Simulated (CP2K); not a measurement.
# The N K edge of azetidine in the gas phase

Azetidine (C₃H₇N) as a free molecule: its N 1s excitations, computed by linear-response time-dependent DFT in CP2K (PBE with 45 % exact exchange, aug-cc-pVDZ basis) at a relaxed geometry; the core level is corrected by the GW2X method. Each line is drawn as a Gaussian of 0.6 eV full width. The dashed line marks the ionisation threshold.

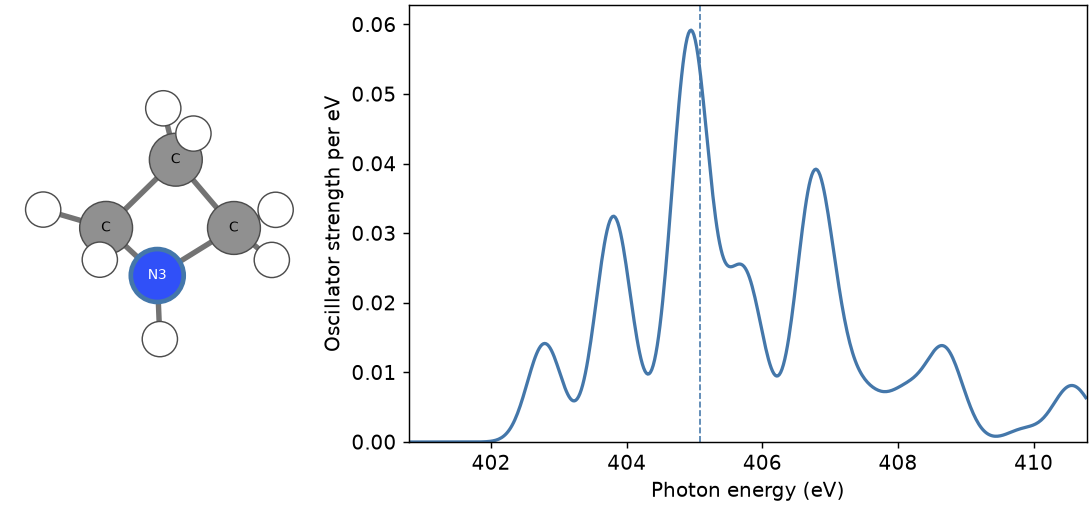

The first maximum, a weak one, lies at 402.8 eV, 2.3 eV below the threshold at 405.1 eV. Vibrations are left out, and the scale can be off by about 1 eV. Lines above the threshold stand for a continuum and depend on the basis set.

The run (CP2K, core-level spectrum, PBEh(45%), all-electron, C3H7N, 11 atoms, basis aug-cc-pVDZ) took 14 s on 2 threads of Arm Neoverse V2, shared host.
